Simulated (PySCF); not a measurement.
```xyz
14
charge 0, multiplicity 1
C     2.2167   -0.1578    0.2123
Si    0.5138   -0.0930    1.0499
C    -0.5764    1.3568    0.5224
C    -1.6763    0.8859   -0.0761
C    -1.7779   -0.5616   -0.1961
C    -0.7622   -1.2719    0.3072
H     2.1360   -0.0640   -0.8663
H     2.7134   -1.0977    0.4306
H     2.8535    0.6434    0.5729
H     0.6229   -0.2162    2.5099
H    -0.4084    2.4111    0.6647
H    -2.4701    1.5078   -0.4674
H    -2.6446   -0.9949   -0.6770
H    -0.7412   -2.3484    0.2710
```

Describe the molecule in this file.

Formula C5H8Si. Its SMILES string is `C[SiH]1C=CC=C1`. Independent rings (smallest set): 1 of 5 members. Among its groups: alkene, Si–H bond. Coordination, clear cases only: 1 C tetrahedral; 4 C trigonal planar.

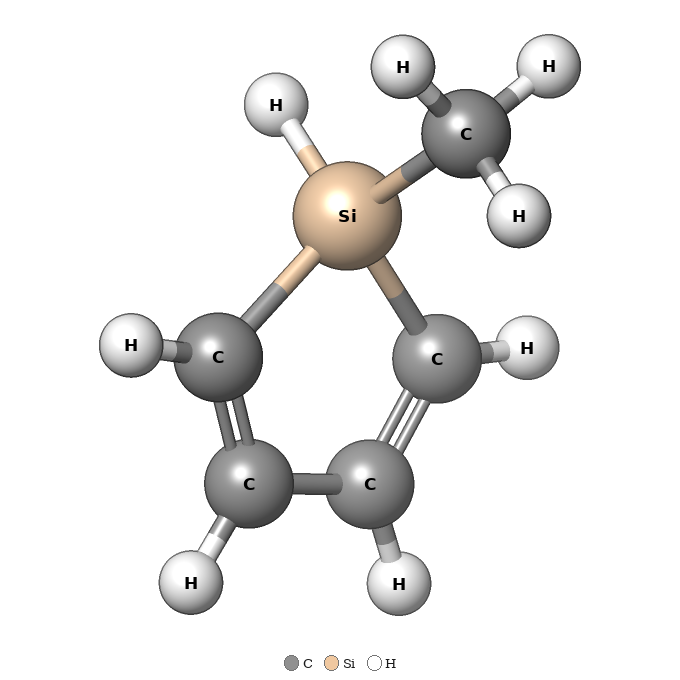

(Drawn from a calculation with PySCF.)

The TDDFT CAM-B3LYP/def2-SVPD run behind this (14 atoms in its input) took 45 s on one thread (processor not recorded).
